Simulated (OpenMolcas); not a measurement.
# CH2NOSi (SMILES O=C=N[SiH2]), step by step, part 2 of 4

OpenMolcas 26.06. The steps go on from the part before.

## (4) An energy scan at CASPT2(3,3)/ANO-R1 (sfX2C, ipea shift 0.25 Eh, pt2 variant SS) (run 3)

Input file step3.input:

```
>>> COPY $CurrDir/step2.RasOrb $Project.RasOrb
>>> ForEach K in (1, 2, 3, 4, 5, 6, 7, 8, 9)
&GATEWAY
Coord=$CurrDir/point$K.xyz
Basis=ANO-R1
Group=NoSym
&SEWARD
&RASSCF
FileOrb=$Project.RasOrb
Spin=2
Nactel=3 0 0
Inactive=17
Ras2=3
OrbListing=Nothing
&CASPT2
Imaginary=0.2
Frozen=8
>>> EndDo
```

Run with:

```bash
export MOLCAS_MEM=1860
pymolcas step3.input > step3.log
```

Output:

```text
--- Start Module: gateway ---

                                              &GATEWAY

                       available to each process: 1.9 GB of memory, 1 thread

++    Symmetry information:
      ---------------------

                    Character Table for C1

                             E
                    a        1  x, y, xy, Rz, z, xz, Ry, yz, Rx, I
--

++    Basis set information:
      ----------------------

      Basis set label: O.ANO-R...3S2P1D.

      Electronic valence basis set:
      ------------------
      Associated Effective Charge   8.000000 au
      Associated Actual Charge      8.000000 au
      Nuclear Model: Finite nucleus - Gaussian distribution
        Gaussian exponent, Xi/bohr**(-2):  5.86314E+08

      Shell  nPrim  nBasis  Cartesian Spherical Contaminant
         s      13       3        X
         p       8       2        X
         d       4       1                 X

      Basis set label: C.ANO-R...3S2P1D.

      Electronic valence basis set:
      ------------------
      Associated Effective Charge   6.000000 au
      Associated Actual Charge      6.000000 au
      Nuclear Model: Finite nucleus - Gaussian distribution
        Gaussian exponent, Xi/bohr**(-2):  6.80775E+08

      Shell  nPrim  nBasis  Cartesian Spherical Contaminant
         s      12       3        X
         p       7       2        X
         d       3       1                 X

      Basis set label: N.ANO-R...3S2P1D.

      Electronic valence basis set:
      ------------------
      Associated Effective Charge   7.000000 au
      Associated Actual Charge      7.000000 au
      Nuclear Model: Finite nucleus - Gaussian distribution
        Gaussian exponent, Xi/bohr**(-2):  6.28656E+08

      Shell  nPrim  nBasis  Cartesian Spherical Contaminant
         s      13       3        X
         p       8       2        X
         d       4       1                 X

      Basis set label: SI.ANO-R...4S3P1D.

      Electronic valence basis set:
      ------------------
      Associated Effective Charge  14.000000 au
      Associated Actual Charge     14.000000 au
      Nuclear Model: Finite nucleus - Gaussian distribution
        Gaussian exponent, Xi/bohr**(-2):  4.34677E+08

      Shell  nPrim  nBasis  Cartesian Spherical Contaminant
         s      16       4        X
         p      11       3        X
         d       7       1                 X

      Basis set label: H.ANO-R...2S1P.

      Electronic valence basis set:
      ------------------
      Associated Effective Charge   1.000000 au
      Associated Actual Charge      1.000000 au
      Nuclear Model: Finite nucleus - Gaussian distribution
        Gaussian exponent, Xi/bohr**(-2):  2.12482E+09

      Shell  nPrim  nBasis  Cartesian Spherical Contaminant
         s       7       2        X
         p       4       1        X
--

++    Molecular structure info:
      -------------------------

                    ************************************************
                    **** Cartesian Coordinates / bohr, angstrom ****
                    ************************************************

     Center  Label                x              y              z                     x              y              z
        1      O1               2.237241      -3.710691       2.861590              1.183897      -1.963613       1.514288
        2      C2               1.403494      -2.108392       1.604922              0.742697      -1.115713       0.849288
        3      N3               0.586754      -0.421056       0.345986              0.310497      -0.222813       0.183088
        4      SI4             -1.113243       1.235289      -1.835703             -0.589103       0.653687      -0.971412
        5      H5               0.493785       2.294505      -3.475395              0.261300       1.214200      -1.839100
        6      H6              -2.638630       3.176227      -0.496832             -1.396303       1.680787      -0.262912

                    ***************************************
                    *    InterNuclear Distances / bohr    *
                    ***************************************

               1 O1            2 C2            3 N3            4 SI4           5 H5            6 H6
    1 O1       0.000000
    2 C2       2.200389        0.000000
    3 N3       4.458034        2.258116        0.000000
    4 SI4      7.599541        5.417755        3.223854        0.000000
    5 H5       8.902775        6.784003        4.688909        2.528453        0.000000
    6 H6       9.082002        6.977344        4.904477        2.808313        4.411497        0.000000

                    *******************************************
                    *    InterNuclear Distances / angstrom    *
                    *******************************************

               1 O1            2 C2            3 N3            4 SI4           5 H5            6 H6
    1 O1       0.000000
    2 C2       1.164395        0.000000
    3 N3       2.359090        1.194943        0.000000
    4 SI4      4.021504        2.866952        1.705990        0.000000
    5 H5       4.711145        3.589940        2.481264        1.337999        0.000000
    6 H6       4.805988        3.692252        2.595337        1.486095        2.334463        0.000000

                    **************************************
                    *    Valence Bond Angles / degree    *
                    **************************************
                          Atom centers                 Phi
                      1 O1       2 C2       3 N3       178.34
                      5 H5       4 SI4      6 H6       111.40
--

[... 134 lines left out ...]
      Convergence after 11 iterations
[... 12 lines left out ...]
      conf/sym  111     Coeff  Weight
[... 14 lines left out ...]
      RASSCF energy for state  1                   -458.04367561
[... 42 lines left out ...]
      Dipole Moment (debye):
[... 126 lines left out ...]
      Imaginary shift                            0.20
[... 51 lines left out ...]
      Total energy:            -458.5850309841
[... 293 lines left out ...]
                                         RASSCF iterations: Energy and convergence statistics
[... 21 lines left out ...]
      energy=    -458.053583
[... 11 lines left out ...]
++    Final optimization conditions:
[... 17 lines left out ...]
      Von Neumann Entropy (Root   1) =  0.57444
[... 113 lines left out ...]
 ###    WARNING: User changed nr of frozen orbitals.                         ###
[... 88 lines left out ...]
      Reference energy:        -458.0535825919
[... 228 lines left out ...]
      Nuclear repulsion energy =  129.57116885
[... 88 lines left out ...]
      printout of CI-coefficients larger than  0.05 for root  1
[... 9 lines left out ...]
      *                                                    Final results                                                     *
[... 19 lines left out ...]
::    RASSCF root number  1 Total energy:   -458.04856873
[... 102 lines left out ...]
      Spin density orbitals for root   1 are written to the SPDORB.1 file
[... 98 lines left out ...]
  FINAL CASPT2 RESULT:
[... 31 lines left out ...]
::    CASPT2 Root  1     Total energy:   -458.58841178
[... 285 lines left out ...]
      Note: transformation to natural orbitals
[... 9 lines left out ...]
      Natural orbitals and occupation numbers for root  1
[... 20 lines left out ...]
      Final state energy(ies):
[... 104 lines left out ...]
      Natural orbitals for root   1 are written to the RASORB.1 file
[... 72 lines left out ...]
 Compute H0 matrices for state    1
[... 34 lines left out ...]
      Reference weight:           0.84669
[... 300 lines left out ...]
      Convergence after 11 iterations
[... 12 lines left out ...]
      conf/sym  111     Coeff  Weight
[... 17 lines left out ...]
      RASSCF energy for state  1                   -457.99749980
[... 42 lines left out ...]
      Dipole Moment (debye):
[... 124 lines left out ...]
      Imaginary shift                            0.20
[... 49 lines left out ...]
      Total energy:            -458.5356432026
[... 292 lines left out ...]
                                         RASSCF iterations: Energy and convergence statistics
[... 21 lines left out ...]
      energy=    -457.966531
[... 15 lines left out ...]
++    Final optimization conditions:
[... 17 lines left out ...]
      Von Neumann Entropy (Root   1) =  0.89950
[... 112 lines left out ...]
 ###    WARNING: User changed nr of frozen orbitals.                         ###
[... 87 lines left out ...]
      Reference energy:        -457.9665306143
[... 228 lines left out ...]
      Nuclear repulsion energy =  126.73695091
[... 88 lines left out ...]
      printout of CI-coefficients larger than  0.05 for root  1
[... 11 lines left out ...]
      *                                                    Final results                                                     *
[... 19 lines left out ...]
::    RASSCF root number  1 Total energy:   -457.95463969
[... 102 lines left out ...]
      Spin density orbitals for root   1 are written to the SPDORB.1 file
[... 97 lines left out ...]
  FINAL CASPT2 RESULT:
[... 30 lines left out ...]
::    CASPT2 Root  1     Total energy:   -458.48860758
[... 285 lines left out ...]
      Note: transformation to natural orbitals
[... 8 lines left out ...]
      Natural orbitals and occupation numbers for root  1
[... 20 lines left out ...]
      Final state energy(ies):
[... 104 lines left out ...]
      Natural orbitals for root   1 are written to the RASORB.1 file
[... 72 lines left out ...]
 Compute H0 matrices for state    1
[... 33 lines left out ...]
      Reference weight:           0.84828
[... 300 lines left out ...]
      Convergence after  9 iterations
[... 12 lines left out ...]
      conf/sym  111     Coeff  Weight
[... 14 lines left out ...]
      RASSCF energy for state  1                   -457.95576032
[... 42 lines left out ...]
      Dipole Moment (debye):
[... 54 lines left out ...]
      NBO located      0.999 non-bonded electrons on atom O1
      NBO located      0.984 non-bonded electrons on atom O1
      NBO located      0.933 non-bonded electrons on atom O1
      NBO located      0.993 non-bonded electrons on atom C2
      NBO located      0.998 non-bonded electrons on atom N3
      NBO located      0.965 non-bonded electrons on atom N3
      NBO located      0.971 non-bonded electrons on atom SI4
      NBO located      1.000 non-bonded electrons on atom SI4
      NBO located      0.998 non-bonded electrons on atom SI4
      NBO located      0.999 non-bonded electrons on atom SI4
      NBO located      0.999 non-bonded electrons on atom SI4
      The remaining    8.275 electrons are to be considered as diffuse
--

--

      Average orbitals are written to the RASORB file
      Natural orbitals for root   1 are written to the RASORB.1 file
      Spin density orbitals for root   1 are written to the SPDORB.1 file

--- Stop Module: rasscf /rc=_RC_ALL_IS_WELL_ ---
--- Module rasscf spent 3 seconds ---

--- Start Module: caspt2 ---

                                              &CASPT2

                       available to each process: 1.9 GB of memory, 1 thread

 ###############################################################################
 ###    WARNING: User changed nr of frozen orbitals.                         ###
 ###############################################################################

++    Wave function specifications:
      -----------------------------

      Number of closed shell electrons          18
      Number of electrons in active shells       3
      Max number of holes in RAS1 space          0
      Max number of electrons in RAS3 space      0
      Number of inactive orbitals                9
      Number of active orbitals                  3
      Number of secondary orbitals              50
      Spin quantum number                      0.5
      State symmetry                             1
      Number of CSFs                             8
      Number of CASSCF root(s) available         1
      CASPT2 state passed to geometry opt.       1
      A file JOBMIX will be created
      This is a CASSCF or RASSCF reference function
--

++    Orbital specifications:
      -----------------------

      Symmetry species                           1
                                                 a
      Frozen orbitals                            8
      Inactive orbitals                          9
      Active orbitals                            3
      Secondary orbitals                        50
      Deleted orbitals                           0
      Number of basis functions                 70
--

++    CASPT2 specifications:
      ----------------------

      Type of calculation                        SS-CASPT2
      Fock operator                              state-specific
      IPEA shift                                 0.25
      Real shift                                 0.00
      Imaginary shift                            0.20
      The input orbitals will be transformed to quasi-canonical
--

--------------------------------------------------------------------------------
 Estimated memory requirements:
  POLY3 :                   250248
  RHS:                      326544
  SIGMA :                   387700
  PRPCTL:                        0
 Available workspace:    232487222

++ CASPT2 computation for group   1

********************************************************************************
 Multi-State initialization phase begins for group   1
--------------------------------------------------------------------------------
********************************************************************************
 Compute H0 matrices for state    1
--------------------------------------------------------------------------------
--------------------------------------------------------------------------------
 H0 matrices have been computed.

********************************************************************************
  CASPT2 EQUATION SOLUTION
--------------------------------------------------------------------------------

  Total nr of CASPT2 parameters:
   Before reduction:      202521
   After  reduction:      196599

 Variance of |WF0>:       1.9267916991

 The contributions to the second order correlation energy in atomic units.
-----------------------------------------------------------------------------------------------------------------------------
  IT.      VJTU        VJTI        ATVX        AIVX        VJAI        BVAT        BJAT        BJAI        TOTAL       RNORM
-----------------------------------------------------------------------------------------------------------------------------
   1    -0.000001   -0.000218   -0.000025   -0.003289   -0.007605   -0.008477   -0.018747   -0.490189   -0.528550    0.003868
   2    -0.000001   -0.000230   -0.000026   -0.003331   -0.007674   -0.008576   -0.018802   -0.490388   -0.529029    0.000635
   3    -0.000001   -0.000232   -0.000026   -0.003327   -0.007671   -0.008573   -0.018790   -0.490370   -0.528990    0.000137
   4    -0.000001   -0.000232   -0.000026   -0.003327   -0.007670   -0.008571   -0.018790   -0.490365   -0.528982    0.000029
   5    -0.000001   -0.000232   -0.000026   -0.003327   -0.007670   -0.008571   -0.018790   -0.490366   -0.528983    0.000005
-----------------------------------------------------------------------------------------------------------------------------

  FINAL CASPT2 RESULT:

      Reference energy:        -457.9557603245
      E2 (Non-variational):      -0.5289834532
      Shift correction:          -0.0029435315
      E2 (Variational):          -0.5319269847
      Total energy:            -458.4876873092
      Residual norm:              0.0000008435
      Reference weight:           0.84848

      Contributions to the CASPT2 correlation energy
      Active & Virtual Only:         -0.0085966415
      One Inactive Excited:          -0.0221187004
      Two Inactive Excited:          -0.4982681113

++ Denominators, etc.
--------------------------------------------------------------------------------------------------------------
 Report on small energy denominators, large coefficients, and large energy contributions.
CASE  SYMM ACTIVE-MIX  NON-ACTIVE INDICES          DENOMINATOR     RHS VALUE       COEFFICIENT     CONTRIBUTION
BVATP    1  Mu1.0002  Se1.026 Se1.026               1.37456480      0.03603978     -0.02570214     -0.00092630
BJAIP    1  Se1.025 In1.014 Se1.025 In1.014         1.76547980      0.05503585     -0.03112315     -0.00171289
BJAIP    1  Se1.028 In1.015 Se1.028 In1.015         1.87297638      0.04708951     -0.02617264     -0.00123246
[... 6 lines of this table left out ...]
BJAIM    1  Se1.025 In1.016 Se1.025 In1.017         1.46219009      0.04194920     -0.02842146     -0.00119226
--

   (Skipping property calculation,
    use PROP keyword to activate)
--

  Total CASPT2 energies:
::    CASPT2 Root  1     Total energy:   -458.48768731

  A NEW JOBIPH FILE NAMED 'JOBMIX' IS PREPARED.
********************************************************************************
--- Stop Module: caspt2 /rc=_RC_ALL_IS_WELL_ ---

>>> END FOREACH

.##################.
.# Happy landing! #.
.##################.

    Timing: Wall=117.06 User=103.33 System=13.57
```

Wall time 2 min (1 thread of Intel Xeon Platinum 8259CL at 2.50GHz (Skylake/Cascade Lake), shared host); peak memory 0.44 GiB.

The scan, from its lowest point:

```csv
H5–Si4 (Å),energy (kJ/mol)
1.338,23.8
1.486,0.0
1.635,14.9
1.858,69.2
2.155,153.5
2.527,236.8
2.972,277.0
3.567,279.1
4.459,279.4
```

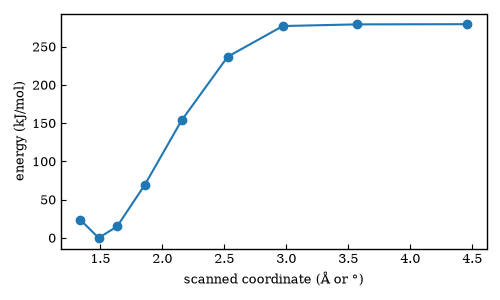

Energy along the scan.

[end of part 2 of 4]
